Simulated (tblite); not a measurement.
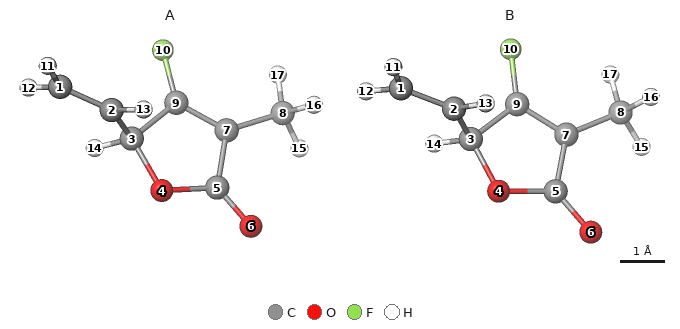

Two geometries of C7H7FO2, drawn at one scale. One is the start of a relaxation, the other its converged end. A ball-and-stick model, seen at a tilt.

All numbers below come from GFN2-xTB geometry optimisation, gas phase in tblite. 

Which of the two is the end point?

Answer. Structure A is the relaxed one. After 72 geometry steps the energy has fallen by 0.410 eV. The largest move after the best rigid fit is that of H16, 0.20 Å. Largest moves by element: H 0.20 Å, F 0.19 Å, O 0.14 Å, C 0.11 Å. Near-neighbour distances that change, for instance: C5–O6 1.258 → 1.196 Å, C9–F10 1.371 → 1.332 Å, C8–H16 1.122 → 1.089 Å, O4–C5 1.386 → 1.358 Å. Bond angles that change, for instance: C8–C7–C9 123.5° → 131.5°, C5–C7–C8 128.4° → 122.7°, C3–C9–F10 125.4° → 120.0°.
